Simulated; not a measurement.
**FeCuOs2 (element-swapped structure): how the settings move a single-point run**

Question: which choices in the input matter for FeCuOs2 (element-swapped structure)?

Computed with an electronic-structure code (reference: DFT PBEsol, plane waves, PAW, scalar-relativistic, no spin polarisation, unless a step's input says otherwise).

1 further run of the same task is left out (for a known fault of the program).

## (1) The starting structure

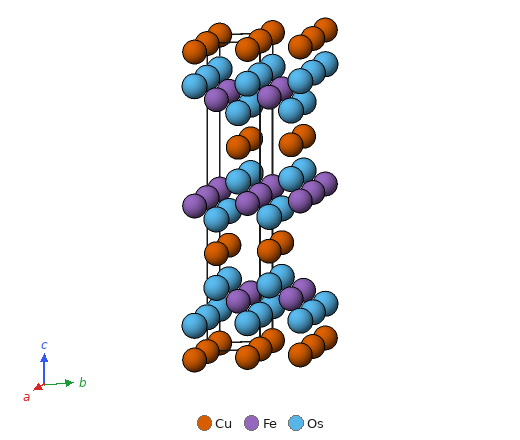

The starting structure, seen slightly off an axis (copper orange, iron purple, osmium blue). 2×2×1 cells are drawn. Atoms on the faces are drawn again on the opposite ones. The cell drawn here is the conventional one.

Structure file:

```
CELL_PARAMETERS angstrom
0.84440 -3.21522 0.00000
0.00000 1.71849 -2.84560
5.69911 3.21522 0.00000
ATOMIC_POSITIONS crystal
Cu 0.00000 0.00000 0.00000
Fe 0.50000 0.50000 0.50000
Os 0.11110 0.88890 0.33330
Os 0.88890 0.11110 0.66670
```

## (2) Baseline

The input, input.yaml:

```yaml
crystal:
  lattice:
    - [0.844398, -3.215211, 0.0]
    - [0.0, 1.718483, -2.845602]
    - [5.699109, 3.215211, 0.0]
  atoms:
    - { symbol: Cu, position: [0.0, 0.0, 0.0] }
    - { symbol: Fe, position: [0.5, 0.5, 0.5] }
    - { symbol: Os, position: [0.1111, 0.8889, 0.3333] }
    - { symbol: Os, position: [0.8889, 0.1111, 0.6667] }
  symmetry: { tolerance: 0.0003 }
kpoints:
  mp_grid: { grid: [6, 6, 6], shift: [0, 0, 0] }
magnetization:
  spin_polarized: false
scf:
  occupations: { method: fermi_dirac }
hamiltonian:
  pseudopotentials: { kind: paw }
  xc: pbesol
basis:
  ecutwfc: 420
output:
  forces: true
  stress: true
  eigenvalues: true
```

The run is started by

```bash
$ dft run input.yaml --threads 1 --pin off --max-ram 2560MiB --backend cpu --events-out ev --progress --plain --runs-dir out
```

Log (excerpt; [...] marks lines left out):

```text
Warning: crystal.lattice misses the space group found at crystal.symmetry.tolerance 3.0e-4 in a digit that the deck types, which is why this is a warning: making the lattice exact moves one of its numbers by a whole unit of that number's last typed decimal, or more. The operation that it [...]
Warning: RAYON_NUM_THREADS=1 ignored (pool sized by the plan → 1); use --threads N
[...]
Pseudopotentials: kind: paw
Pseudopotential: Cu, paw, valence charge 19, recommended cutoff 420 eV (normal), Cu.paw
Pseudopotential: Fe, paw, valence charge 16, recommended cutoff 420 eV (normal), Fe.paw
Pseudopotential: Os, paw, valence charge 16, recommended cutoff 420 eV (normal), Os.paw
Functional definition: PBEsol
[...]
Crystal: 4 atoms, lattice volume = 59.868 Å³
Basis set: ecut = 420 eV, 1209 PW (Γ), exchange–correlation on 48×48×90 points (8 copies of the dense FFT grid, shifted against one another)
Bands: 41, of which v1, the nominal top of the filled ones, is band 34 counted from 1 (33 counted from 0)
Symmetry: 12 space group operations
Space group: R-3m (ITA 166), of the structure as read, at distance tolerance 1.2e-3 Å
k-points: 32 of 216
[...]
SCF iter   1: F=—  HF=-33530.740019 eV  |F-HF|=—  |Δ(HF+E_count)|=         —  Δρ=4.69e-2  dr2=1.79e0  ethr=1.77e-3  ⟨swp⟩=5.7  Hψ=4670  notcnv=0
[...]
SCF iter   9: F=-33530.582331 eV  HF=-33530.582331 eV  |F-HF|=8.51e-9  |Δ(HF+E_count)|=   1.25e-7  Δρ=1.31e-5  dr2=6.61e-8  ethr=1.49e-10  ⟨swp⟩=4.5  Hψ=5621  notcnv=0
[...]
SCF converged after 9 iterations
Free energy (F): -33530.582331 eV
[...]
E sigma→0 (E₀):  -33530.494843 eV
Entropy (-TS):   -0.174977 eV (-43.744 meV/atom)
Fermi energy:    18.130854 eV
[...]
--- Forces (eV/Å), atoms counted from 1 ---
  atom   1  Cu     0.00000000     0.00000000    -0.00000000
  atom   2  Fe     0.00000000     0.00000000     0.00000000
  atom   3  Os     1.19893415     0.31487046     0.19015367
  atom   4  Os    -1.19893415    -0.31487046    -0.19015367
[...]
--- Stress (GPa, compression-positive) ---
       78.371466      11.830829       7.144766
       11.830829      36.430221       1.876396
        7.144766       1.876396      34.456322
  P = ⅓ Tr σ = 49.7527 GPa (497.527 kbar)
--- Band table (eV; the first three rows and the last of 32) ---
[...]
```

Run time: 4.3 s. Hardware: 1 thread of Arm Neoverse V2, shared host; peak memory 0.39 GiB.

## (3) Changed: chi_scale 0.0

input.yaml: that of step 2 with these lines changed.

```diff
@@ -17,2 +17,3 @@
   occupations: { method: fermi_dirac }
+  initial_density: { chi_scale: 0.0 }
 hamiltonian:
@@ -26 +27,5 @@
   eigenvalues: true
+  write_density: true
+  write_potential: true
+  elf: true
+  volumetric_format: npy
```

The run is started by

```bash
$ dft run input.yaml --threads 1 --pin off --max-ram 2560MiB --backend cpu --events-out ev --progress --plain --runs-dir out
```

Log (excerpt; [...] marks lines left out):

```text
Warning: crystal.lattice misses the space group found at crystal.symmetry.tolerance 3.0e-4 in a digit that the deck types, which is why this is a warning: making the lattice exact moves one of its numbers by a whole unit of that number's last typed decimal, or more. The operation that it [...]
Warning: RAYON_NUM_THREADS=1 ignored (pool sized by the plan → 1); use --threads N
[...]
[... 5 set-up lines as earlier in the session ...]
[...]
Crystal: 4 atoms, lattice volume = 59.868 Å³
Basis set: ecut = 420 eV, 1209 PW (Γ), exchange–correlation on 48×48×90 points (8 copies of the dense FFT grid, shifted against one another)
Bands: 41, of which v1, the nominal top of the filled ones, is band 34 counted from 1 (33 counted from 0)
[... 2 set-up lines as earlier in the session ...]
k-points: 32 of 216
[...]
SCF iter   1: F=—  HF=-33543.613416 eV  |F-HF|=—  |Δ(HF+E_count)|=         —  Δρ=8.59e-1  dr2=5.67e2  ethr=3.10e-3  ⟨swp⟩=5.9  Hψ=4855  notcnv=0
[...]
SCF iter  13: F=-33530.582331 eV  HF=-33530.582331 eV  |F-HF|=1.45e-8  |Δ(HF+E_count)|=   1.33e-8  Δρ=5.14e-6  dr2=2.50e-8  ethr=1.49e-10  ⟨swp⟩=8.0  Hψ=7759  notcnv=0
[...]
SCF converged after 13 iterations
Free energy (F): -33530.582331 eV
[...]
E sigma→0 (E₀):  -33530.494843 eV
Entropy (-TS):   -0.174976 eV (-43.744 meV/atom)
Fermi energy:    18.130734 eV
[...]
--- Forces (eV/Å), atoms counted from 1 ---
  atom   1  Cu     0.00000000     0.00000000     0.00000000
  atom   2  Fe     0.00000000    -0.00000000     0.00000000
  atom   3  Os     1.19894963     0.31487453     0.19015612
  atom   4  Os    -1.19894963    -0.31487453    -0.19015612
[...]
--- Stress (GPa, compression-positive) ---
       78.370186      11.830615       7.144636
       11.830615      36.429701       1.876362
        7.144636       1.876362      34.455837
  P = ⅓ Tr σ = 49.7519 GPa (497.519 kbar)
--- Band table (eV; the first three rows and the last of 32) ---
[...]
```

It took 7.3 s on 1 thread of Arm Neoverse V2, shared host; peak memory 0.37 GiB.

Same state: the changed start leaves the energy within 0.5 meV/atom.

## (4) Changing settings: occupations.method cold, occupations.width 0.025

input.yaml: that of step 2 with these lines changed.

```diff
@@ -16,3 +16,3 @@
 scf:
-  occupations: { method: fermi_dirac }
+  occupations: { method: cold, width: 0.025 }
 hamiltonian:
```

The run is started by

```bash
$ dft run input.yaml --threads 1 --pin off --max-ram 2560MiB --backend cpu --events-out ev --progress --plain --runs-dir out
```

Log (excerpt; [...] marks lines left out):

```text
Warning: crystal.lattice misses the space group found at crystal.symmetry.tolerance 3.0e-4 in a digit that the deck types, which is why this is a warning: making the lattice exact moves one of its numbers by a whole unit of that number's last typed decimal, or more. The operation that it [...]
Warning: RAYON_NUM_THREADS=1 ignored (pool sized by the plan → 1); use --threads N
[...]
[... 5 set-up lines as earlier in the session ...]
[...]
Crystal: 4 atoms, lattice volume = 59.868 Å³
Basis set: ecut = 420 eV, 1209 PW (Γ), exchange–correlation on 48×48×90 points (8 copies of the dense FFT grid, shifted against one another)
Bands: 41, of which v1, the nominal top of the filled ones, is band 34 counted from 1 (33 counted from 0)
[... 1 set-up line as earlier in the session ...]
[...]
SCF converged after 9 iterations
Stability not checked: this state was not tested for a lower state beside it, because cold or Methfessel-Paxton smearing, or corrected tetrahedra, fill the levels in a way that the test cannot read (fill_not_monotonic; see scf.lower_state_search)
Free energy (F): -33530.491658 eV
[...]
E sigma→0 (E₀):  -33530.491516 eV
Entropy (-TS):   -0.000425 eV (-0.106 meV/atom)
Fermi energy:    18.138357 eV
Step filling:    the computed levels leave a gap of 0.0046 eV = 0.2 smearing widths at the electron count; against every level under it full and every level over it empty, smearing changes F+E_penalty+E_count by -0.052 meV and its σ→0 estimate by +0.090 meV
[...]
--- Forces (eV/Å), atoms counted from 1 ---
  atom   1  Cu     0.00000000     0.00000000    -0.00000000
  atom   2  Fe     0.00000000     0.00000000     0.00000000
  atom   3  Os     1.28246707     0.33680832     0.20340218
  atom   4  Os    -1.28246707    -0.33680832    -0.20340218
[...]
--- Stress (GPa, compression-positive) ---
       77.514822      11.530884       6.963625
       11.530884      36.636908       1.828824
        6.963625       1.828824      34.713053
  P = ⅓ Tr σ = 49.6216 GPa (496.216 kbar)
--- Band table (eV; the first three rows and the last of 32) ---
[...]
```

Run time: 4.7 s. Hardware: 1 thread of Arm Neoverse V2, shared host; peak memory 0.39 GiB.

Changing the smearing moves the energy by +0.8 meV/atom (σ→0 values), and the largest force goes from 1.25 to 1.34 eV/Å.

## (5) Changed: starting moments, spin_polarized true

The input, input.yaml:

```yaml
crystal:
  lattice:
    - [0.844398, -3.215211, 0.0]
    - [0.0, 1.718483, -2.845602]
    - [5.699109, 3.215211, 0.0]
  atoms:
    - { symbol: Cu, position: [0.0, 0.0, 0.0], spin: 3.0 }
    - { symbol: Fe, position: [0.5, 0.5, 0.5], spin: 2.0 }
    - { symbol: Os, position: [0.1111, 0.8889, 0.3333], spin: 1.0 }
    - { symbol: Os, position: [0.8889, 0.1111, 0.6667], spin: 3.0 }
  symmetry: { tolerance: 0.0003 }
kpoints:
  mp_grid: { grid: [6, 6, 6], shift: [0, 0, 0] }
magnetization:
  spin_polarized: true
scf:
  occupations: { method: fermi_dirac }
hamiltonian:
  pseudopotentials: { kind: paw }
  xc: pbesol
basis:
  ecutwfc: 420
output:
  forces: true
  stress: true
  eigenvalues: true
```

The run is started by

```bash
$ dft run input.yaml --threads 1 --pin off --max-ram 2560MiB --backend cpu --events-out ev --progress --plain --runs-dir out
```

Log (excerpt; [...] marks lines left out):

```text
Warning: crystal.lattice misses the space group found at crystal.symmetry.tolerance 3.0e-4 in a digit that the deck types, which is why this is a warning: making the lattice exact moves one of its numbers by a whole unit of that number's last typed decimal, or more. The operation that it [...]
Warning: where an SCF of this run starts from atoms to list the orders of its open shells, Cu (site 0, from 0) starts with 1.00 μB on its 4s shell, in the place of the 3.00 μB that the deck gives it: its open shells can hold no more by Hund's first rule. To start from spheres of the given [...]
Warning: RAYON_NUM_THREADS=1 ignored (pool sized by the plan → 1); use --threads N
[...]
[... 5 set-up lines as earlier in the session ...]
[...]
Crystal: 4 atoms, lattice volume = 59.868 Å³
Basis set: ecut = 420 eV, 1209 PW (Γ), exchange–correlation on 48×48×90 points (8 copies of the dense FFT grid, shifted against one another)
Bands: 46, of which v1, the nominal top of the filled ones, is band 34 counted from 1 (33 counted from 0)
[...]
WARN: the starting moments were not kept: the SCF closed with an absolute magnetisation of 5.7e-6 μB, where they sum to 9 μB in size (4 sites). That is at most 0.1 of that sum. Measured as dr2_m measures the in/out step, that magnetisation stands 1.4e-11 eV from none, at or under the [...]
SCF converged after 17 iterations
Magnetization: -0.0000 μB (33.5000 up, 33.5000 down)
Absolute magnetization: 0.0000 μB (∫|ρ↑−ρ↓|, with the PAW one-centre terms)
Spin contamination: 0.0000 ħ² per cell (⟨S²⟩ above its minimum at these occupations)
Per-site moments (μB) at R_I (Å): [(-1.0069409131067008e-8, 0.8600742889860552), (-2.4292071533105324e-6, 0.9010108885540336), (-1.2668132543219849e-6, 0.8600742889860552), (-7.553973364111125e-7, 0.8600742889860556)]
Free energy (F): -33530.582331 eV
[...]
E sigma→0 (E₀):  -33530.494843 eV
Entropy (-TS):   -0.174977 eV (-43.744 meV/atom)
Fermi energy:    18.130799 eV
[...]
--- Forces (eV/Å), atoms counted from 1 ---
  atom   1  Cu    -0.00001582    -0.00000415    -0.00000251
  atom   2  Fe     0.00002129     0.00000559     0.00000338
  atom   3  Os     1.19894647     0.31487370     0.19015562
  atom   4  Os    -1.19890507    -0.31486282    -0.19014906
[...]
--- Stress (GPa, compression-positive) ---
       78.370924      11.830764       7.144726
       11.830764      36.429912       1.876386
        7.144726       1.876386      34.456024
  P = ⅓ Tr σ = 49.7523 GPa (497.523 kbar)
--- Band table (eV; the first three rows and the last of 64) ---
[...]
```

Wall time 28 s (1 thread of Arm Neoverse V2, shared host); peak memory 0.43 GiB.

With the changed spin polarisation the energy stays within 0.5 meV/atom: no moment survives, so both runs end on the same non-magnetic state.

## (6) All runs together

| run | ending | energy change | pressure (GPa) | gap (eV) | force (eV/Å) | cycles | time |
| --- | --- | --- | --- | --- | --- | --- | --- |
| reference | converged | 0 | 49.8 | 0.00 | 1.25 | 9 | 4.3 s |
| 1: chi_scale 0.0 | converged | 0.0 meV/atom | 49.8 | 0.00 | 1.25 | 13 | 7.3 s |
| 2: occupations.method cold, occupations.width 0.025 | converged | +0.8 meV/atom (σ→0) | 49.6 | 0.00 | 1.34 | 9 | 4.7 s |
| 3: starting moments, spin_polarized true | converged | 0.0 meV/atom | 49.8 | 0.00 | 1.25 | 17 | 28 s |

Times don't compare one to one where runs were asked for different outputs or read a saved state (see the inputs); cycles may leave out searches for a lower state.

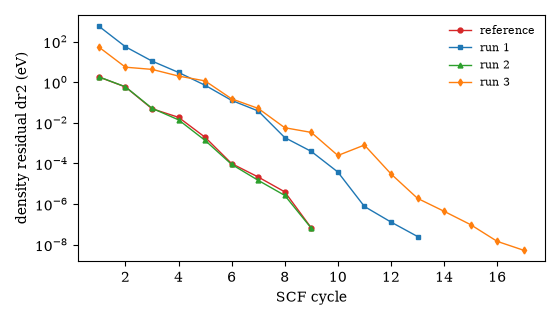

Residual by cycle in the longest SCF loop of each run; runs are numbered as in the table.

The pressure spans 49.6 to 49.8 GPa over the reference and the converged variants. The structure is not at rest: the sound run finds 50 GPa, so these are no properties of the relaxed crystal. 

The reference has limits of its own: its mesh is coarse for a cell with so small a gap or none; the structure is made up and not relaxed.
